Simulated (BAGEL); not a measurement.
**C3H6F (SMILES C[CH]CF) at ROHF/6-31G(d) (density fitting with qzvpp-jkfit, spherical functions)**

Aim: the energy change on altering one bond length of C3H6F at ROHF/6-31G* (density fitting with qzvpp-jkfit, spherical functions), from 2 runs. 

Program for the calculation: BAGEL 1.2.2.

2 further runs of the same task are left out: 2 that didn't finish.

## Step 1: Starting point

C3H6F has 10 atoms, charge 0, and is taken as a doublet. SMILES: `C[CH]CF`. The shape is that of a PBE0-D4/def2-TZVP optimisation. This is one conformer, not always the lowest.

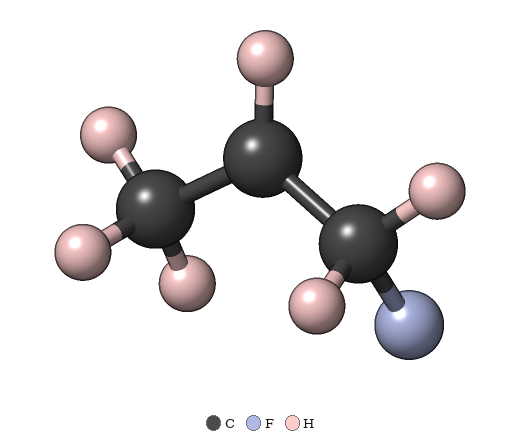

Viewed from a chosen angle; carbon dark grey, fluorine light blue, hydrogen pink.

## Step 2: A single-point energy at ROHF/6-31G(d) (density fitting with qzvpp-jkfit, spherical functions)

job.json reads:

```json
{ "bagel": [

{
  "title": "molecule",
  "basis": "6-31gs.json",
  "df_basis": "qzvpp-jkfit",
  "angstrom": "true",
  "geometry": [
    { "atom": "C", "xyz": [      -0.916700,       0.892800,       0.090400 ] },
    { "atom": "C", "xyz": [       0.440100,       0.386700,      -0.213200 ] },
    { "atom": "C", "xyz": [       0.782200,      -1.031900,      -0.000700 ] },
    { "atom": "F", "xyz": [      -0.130200,      -1.870900,      -0.642600 ] },
    { "atom": "H", "xyz": [      -1.685400,       0.200700,      -0.264300 ] },
    { "atom": "H", "xyz": [      -1.070700,       1.001600,       1.175400 ] },
    { "atom": "H", "xyz": [      -1.095300,       1.870400,      -0.359400 ] },
    { "atom": "H", "xyz": [       1.237200,       1.076300,      -0.463800 ] },
    { "atom": "H", "xyz": [       0.744100,      -1.307000,       1.064500 ] },
    { "atom": "H", "xyz": [       1.777900,      -1.269800,      -0.383600 ] }
  ]
},

{ "title": "rohf", "nopen": 1 },

{ "title": "print", "file": "orbitals.molden", "orbitals": "true" }

]}
```

The basis set 6-31G* is read from a file made from the Basis Set Exchange's data (not shown).

Launch:

```
$ BAGEL_NUM_THREADS=1 BAGEL job.json > job.out
```

The log of the run:

```text
* using 1 threads per process

  ===============================================================
  ===============================================================

  *** Geometry ***

  { "atom" : "C", "xyz" : [     -1.732312,      1.687147,      0.170831 ] },
  { "atom" : "C", "xyz" : [      0.831668,      0.730757,     -0.402890 ] },
  { "atom" : "C", "xyz" : [      1.478144,     -1.950008,     -0.001323 ] },
  { "atom" : "F", "xyz" : [     -0.246042,     -3.535489,     -1.214338 ] },
  { "atom" : "H", "xyz" : [     -3.184944,      0.379268,     -0.499455 ] },
  { "atom" : "H", "xyz" : [     -2.023330,      1.892750,      2.221184 ] },
  { "atom" : "H", "xyz" : [     -2.069817,      3.534544,     -0.679168 ] },
  { "atom" : "H", "xyz" : [      2.337969,      2.033912,     -0.876455 ] },
  { "atom" : "H", "xyz" : [      1.406145,     -2.469872,      2.011613 ] },
  { "atom" : "H", "xyz" : [      3.359744,     -2.399574,     -0.724899 ] },

  Number of auxiliary basis functions:      410

  Since a DF basis is specified, we compute 2- and 3-index integrals:
    o Being stored without compression. Storage requirement is 0.015 GB

  Number of basis functions:       68
  Number of electrons      :       33

    * METHOD: MOLECULE                             0.16

  *** Open-shell HF ***

  === Nuclear Repulsion ===
   121.8655290961

      * DIIS with orbital gradients will be used.

  === ROHF iteration (6-31gs.json) ===
      0       -216.31950380          0.03799539           0.06
      1       -216.43824899          0.01944971           0.06
      2       -216.46338680          0.01120186           0.06
      3       -216.47447239          0.00147841           0.06
      4       -216.47498891          0.00044269           0.06
      5       -216.47509529          0.00014892           0.06
      6       -216.47511247          0.00003587           0.06
      7       -216.47512218          0.00001753           0.06
      8       -216.47512308          0.00000747           0.06
      9       -216.47512333          0.00000204           0.06
     10       -216.47512337          0.00000083           0.06
     11       -216.47512337          0.00000038           0.06
     12       -216.47512338          0.00000013           0.06
     13       -216.47512338          0.00000006           0.06
     14       -216.47512339          0.00000003           0.06
     15       -216.47512339          0.00000001           0.06
     16       -216.47512339          0.00000000           0.06
    * SCF iteration converged.

    * S^2 (ROHF) is 0.7500

    * Permanent dipole moment:
           (   -0.450251,    -0.580943,    -0.375046) a.u.

    * METHOD: ROHF                                 1.11

    * METHOD: PRINT                                0.01

  ===============================================================
```

It took 1.4 s on 1 thread of Arm Neoverse V1, shared host.

## Step 3: The distorted shape, same level

input.json reads:

```json
{ "bagel": [

{
  "title": "molecule",
  "basis": "6-31gs.json",
  "df_basis": "qzvpp-jkfit",
  "angstrom": true,
  "geometry": [
    { "atom": "C", "xyz": [   -0.905268,    0.975342,   -0.229205 ] },
    { "atom": "C", "xyz": [    0.451532,    0.469242,   -0.532805 ] },
    { "atom": "C", "xyz": [    0.793632,   -0.949358,   -0.320305 ] },
    { "atom": "F", "xyz": [   -0.118768,   -1.788358,   -0.962205 ] },
    { "atom": "H", "xyz": [   -1.673968,    0.283242,   -0.583905 ] },
    { "atom": "H", "xyz": [   -1.059268,    1.084142,    0.855795 ] },
    { "atom": "H", "xyz": [   -1.083868,    1.952942,   -0.679005 ] },
    { "atom": "H", "xyz": [    1.248632,    1.158842,   -0.783405 ] },
    { "atom": "H", "xyz": [    0.744100,   -1.307000,    1.064500 ] },
    { "atom": "H", "xyz": [    1.789332,   -1.187258,   -0.703205 ] }
  ]
},
{ "title": "rohf", "nopen": 1 },
{ "title": "print", "file": "orbitals.molden", "orbitals": true }

]}
```

The basis set 6-31G* is read from a file made from the Basis Set Exchange's data (not shown).

Launch:

```
$ BAGEL_NUM_THREADS=1 BAGEL input.json > input.out
```

The log of the run:

```text
* using 1 threads per process

  ===============================================================
  ===============================================================

  *** Geometry ***

  { "atom" : "C", "xyz" : [     -1.710709,      1.843129,     -0.433135 ] },
  { "atom" : "C", "xyz" : [      0.853272,      0.886739,     -1.006856 ] },
  { "atom" : "C", "xyz" : [      1.499747,     -1.794027,     -0.605289 ] },
  { "atom" : "F", "xyz" : [     -0.224439,     -3.379507,     -1.818304 ] },
  { "atom" : "H", "xyz" : [     -3.163341,      0.535250,     -1.103421 ] },
  { "atom" : "H", "xyz" : [     -2.001726,      2.048731,      1.617218 ] },
  { "atom" : "H", "xyz" : [     -2.048214,      3.690526,     -1.283133 ] },
  { "atom" : "H", "xyz" : [      2.359573,      2.189894,     -1.480421 ] },
  { "atom" : "H", "xyz" : [      1.406145,     -2.469872,      2.011613 ] },
  { "atom" : "H", "xyz" : [      3.381347,     -2.243592,     -1.328865 ] },

  Number of auxiliary basis functions:      410

  Since a DF basis is specified, we compute 2- and 3-index integrals:
    o Being stored without compression. Storage requirement is 0.015 GB

  Number of basis functions:       68
  Number of electrons      :       33

    * METHOD: MOLECULE                             0.16

  *** Open-shell HF ***

  === Nuclear Repulsion ===
   120.6325568762

      * DIIS with orbital gradients will be used.

  === ROHF iteration (6-31gs.json) ===
      0       -216.27176976          0.03868240           0.06
      1       -216.39189864          0.02038885           0.06
      2       -216.41915647          0.01200551           0.06
      3       -216.43173473          0.00160977           0.06
      4       -216.43240344          0.00054360           0.06
      5       -216.43257102          0.00019847           0.06
      6       -216.43260176          0.00004395           0.06
      7       -216.43262084          0.00002009           0.06
      8       -216.43262297          0.00000442           0.06
      9       -216.43262327          0.00000194           0.06
     10       -216.43262339          0.00000097           0.06
     11       -216.43262337          0.00000030           0.06
     12       -216.43262338          0.00000011           0.06
     13       -216.43262338          0.00000005           0.06
     14       -216.43262338          0.00000002           0.06
     15       -216.43262338          0.00000001           0.06
    * SCF iteration converged.

    * S^2 (ROHF) is 0.7500

    * Permanent dipole moment:
           (   -0.429201,    -0.658614,    -0.192039) a.u.

    * METHOD: ROHF                                 1.04

    * METHOD: PRINT                                0.01

  ===============================================================
```

Run time: 1.4 s. Hardware: 1 thread of Arm Neoverse V1, shared host.

## Step 4: Results

At ROHF/6-31G* (density fitting with qzvpp-jkfit, spherical functions):

| quantity | value |
| --- | --- |
| first shape: total energy | -216.47512 Eh |
| first shape: dipole moment | 2.10 D |
| first shape: ⟨S²⟩ | 0.750 |
| distorted shape: total energy | -216.43262 Eh |
| distorted shape: dipole moment | 2.06 D |
| distorted shape: ⟨S²⟩ | 0.750 |
| energy change with the C3–H9 bond stretched from 1.101 to 1.431 Å | 1.156 eV |

What this shows: With the C3–H9 bond stretched from 1.101 to 1.431 Å the energy rises by 1.16 eV (112 kJ/mol). The first shape isn't relaxed at this level, so the change isn't measured from a minimum.
